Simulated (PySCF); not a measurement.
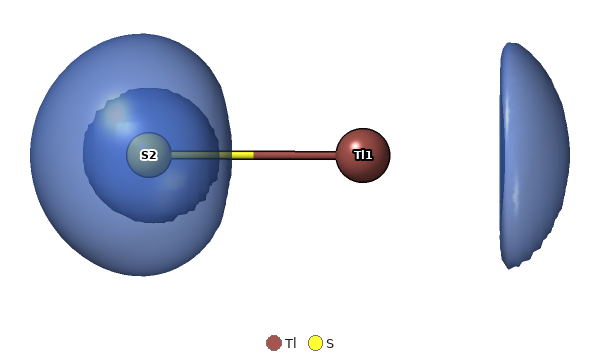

TlS (charge −1). Isosurface of the electron localisation function at 0.75 (blue), seen from one side. Core shells and regions of very low density are left out.

Core potentials replace the inner electrons of Tl.

All numbers below come from PBE0/def2-SVPD, non-relativistic Hamiltonian with scalar-relativistic core potentials where named, at a bond length of 2.430 Å (PySCF 2.14.0).

```yaml
atoms:
  - { symbol: Tl, position_ang: [0.0000, 0.0000, -0.3279] }
  - { symbol: S, position_ang: [0.0000, 0.0000, 2.1021] }
```

> Describe the localisation domains.

At this value the surface marks out one lobe on Tl, pointing away from the bonds (lone pairs) and one region wrapped around S (its valence shell).

Values along some short contacts:
Tl–S (2.43 Å): the ELF peaks at about 0.80 in the valence shell of S, 0.9 Å from its nucleus, and drops to about 0.20 between the two atoms.
